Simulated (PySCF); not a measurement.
**Atomic calculation, with input and output: Br²⁺**

- system: Br²⁺, configuration 1s2 2s2 2p6 3s2 3p6 3d10 4s1 4p3 5s1, multiplicity 6.
- method: unrestricted B2PLYP, x2c-QZVPPall plus 1 even-tempered diffuse shell per l, spin-free X2C-1e, Gaussian nucleus (PySCF)

**Summary**

```
                                                                                   quantity                      value
                                                                                    outcome                  converged
                                                                               total energy         −2603.6151 hartree
                                                                          mean-field energy         −2603.6043 hartree
second-order correlation (valence shells only, unscaled; the total energy holds 0.27 of it)          −0.040118 hartree
                                                                                       ⟨S²⟩                      8.751
                                                                             SCF iterations                          6
                                                                                   hardware  1 CPU thread, shared host
                                                                                   CPU time    4.2 s (integrals apart)
```

**Notes**

This is not the ground configuration of the species.

**The input**
```python
from pyscf import gto, scf, dft, mp, cc
import basis_set_exchange as bse
mol = gto.M(atom="Br 0 0 0", charge=2, spin=5, symmetry="D2h",
            basis=gto.basis.parse(bse.get_basis("x2c-QZVPPall", elements=["Br"], fmt="nwchem", header=False, augment_diffuse=1)),
            nucmod="G")
mf = dft.UKS(mol, xc="0.53*HF + 0.47*B88, 0.73*LYP").sfx2c1e()
mf.irrep_nelec = {'Ag': (7, 5), 'B1g': (1, 1), 'B2g': (1, 1), 'B3g': (1, 1), 'B1u': (3, 2), 'B2u': (3, 2), 'B3u': (3, 2)}
mf.kernel()
```

The script is an equivalent of what the driver set up; the driver started from orbitals of its own, so the log can be shorter than this script's would be, and it computed the properties (radii, ⟨L²⟩, response) afterwards. It held the occupations shell by shell, which the script's counts by irreducible representation don't always enforce. The second-order step of the double hybrid, with the core frozen, followed the SCF and isn't in the script.

Launched within a batch (the task file carries these settings):
```bash
OMP_NUM_THREADS=1 python <driver script> TASK.json OUT
```

**The program's output (extracts)**
```
damping factor = 0
level_shift factor = 0
DIIS = <class 'pyscf.scf.diis.CDIIS'>
diis_start_cycle = 1
diis_space = 10
diis_damp = 0
SCF conv_tol = 1e-09
SCF conv_tol_grad = None
number electrons alpha = 19  beta = 14
XC functionals = 0.53*HF + 0.47*B88, 0.73*LYP
    A. D. Becke.,  Phys. Rev. A 38, 3098 (1988)
    C. Lee, W. Yang, and R. G. Parr.,  Phys. Rev. B 37, 785 (1988)
    B. Miehlich, A. Savin, H. Stoll, and H. Preuss.,  Chem. Phys. Lett. 157, 200 (1989)
cycle= 1 E= -2603.60423388183  delta_E= -0.00627  |g|= 0.0293  |ddm|= 0.178
cycle= 2 E= -2603.60427924853  delta_E= -4.54e-05  |g|= 0.0208  |ddm|= 0.0452
cycle= 3 E= -2603.60430592518  delta_E= -2.67e-05  |g|= 0.00173  |ddm|= 0.00677
cycle= 4 E= -2603.6043062318  delta_E= -3.07e-07  |g|= 0.000232  |ddm|= 0.00554
cycle= 5 E= -2603.60430624641  delta_E= -1.46e-08  |g|= 2.01e-05  |ddm|= 0.00163
cycle= 6 E= -2603.6043062468  delta_E= -3.91e-10  |g|= 1.91e-06  |ddm|= 0.000334
converged SCF energy = -2603.6043062468  <S^2> = 8.750601  2S+1 = 6.0002003
```

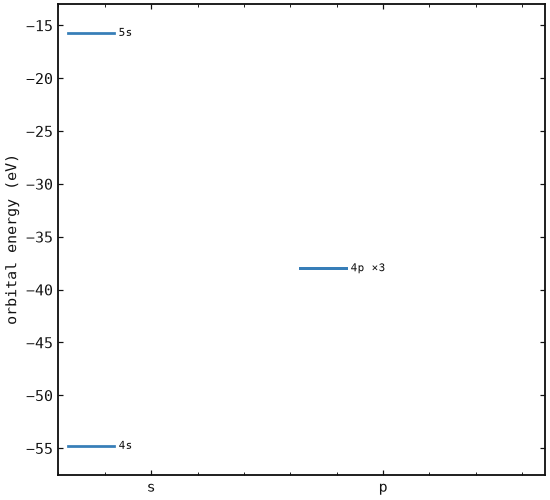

**Figure 1.** Orbital energies of the mean field, from the top down to −54.8 eV, by angular momentum, α spin at the left of each column and β at the right; ×n counts the orbitals under one label. Empty levels that the record names by l alone aren't drawn. The highest filled orbital is 5s α at −15.7 eV, the lowest empty one s β at −39.7 eV.
